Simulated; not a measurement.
**Single-point calculation, with input and output: CH2AlN (charge +1)**

System: CH2AlN, charge +1, multiplicity 2.
Method: revPBE/aug-cc-pVDZ, UKS.

The geometry is that of the parent species in another charge or spin state. The geometry comes from this level: PBE0-D4/def2-TZVP.

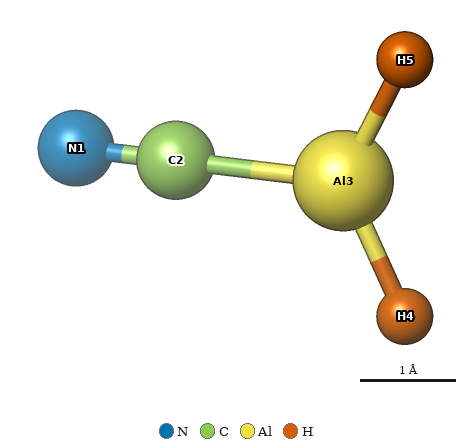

*The structure (ball-and-stick view, seen at a tilt; atoms are numbered from 1 in the order of the input). Sticks mark near contacts.*

## Input file
```yaml
crystal:
  periodic: [false, false, false]
  atoms:
    - {symbol: N, position_ang: [1.382300, -1.346000, 1.394200]}
    - {symbol: C, position_ang: [0.714200, -0.698000, 0.711800]}
    - {symbol: Al, position_ang: [-0.407200, 0.390000, -0.434600]}
    - {symbol: H, position_ang: [-1.629700, -0.322900, -1.120200]}
    - {symbol: H, position_ang: [-0.009700, 1.903200, -0.592600]}
basis:
  gaussian: {orbitals: aug-cc-pVDZ}
total_charge: 1
magnetization: {spin_polarized: true, initial_magnetization: 1}
hamiltonian: {xc: {name: revPBE}}
accuracy: high
output: {orbitals: {seedname: orbitals}}
```

Run on 1 thread of AMD EPYC (Zen 3), 192 GiB of memory available, shared host.

Run as:
```bash
dft run job.yaml --threads 1 --pin off --max-ram 2610MiB --events-out events.jsonl --progress --plain --runs-dir runs
```

## What the program printed
```
Functional definition: revPBE
  name "revPBE"
  parameter kappa = 1.245
  parameter beta = 0.06672455060314922
  exchange = pbe_x(kappa = kappa, mu = beta*pi^2/3)
  correlation = pbe_c(beta = beta)
1733 factors; integrals over basis functions are off by at most 3.4e-9 eV
mean field evaluation 1: about -9125.7962 eV, gradient 5.4e1 eV
mean field evaluation 2: about -8870.2057 eV, gradient 1.3e2 eV
mean field evaluation 4: about -9135.1215 eV, gradient 3.1e1 eV
mean field evaluation 8: about -9142.6786 eV, gradient 1.4e0 eV
mean field evaluation 16: about -9142.6869 eV, gradient 4.8e-3 eV
mean field evaluation 32: about -9139.7587 eV, gradient 1.8e1 eV
mean field evaluation 64: about -9142.0899 eV, gradient 5.0e-1 eV
mean field -9142.68694033 eV, -335.9875479213 hartree, gradient 4.5e-8 eV, S^2 0.756424; 7 other end points of the search recorded, 0 dependent functions left out
reference -9142.68695377 eV, -335.9875484154 hartree; 14, 13 occupied and 77, 78 virtual orbitals, 1733 factors
Total energy: -9142.68695377 eV, -335.9875484154 hartree
```

## Results in brief

- outcome: converged
- total energy: −335.987548 hartree
- basis functions: 91
- ⟨S²⟩: 0.756
- SCF solution under orbital rotations: stable
- HOMO (either spin): −14.47 eV
- LUMO (either spin): −14.29 eV
- wall time: 17 s
- peak memory: 0.31 GiB
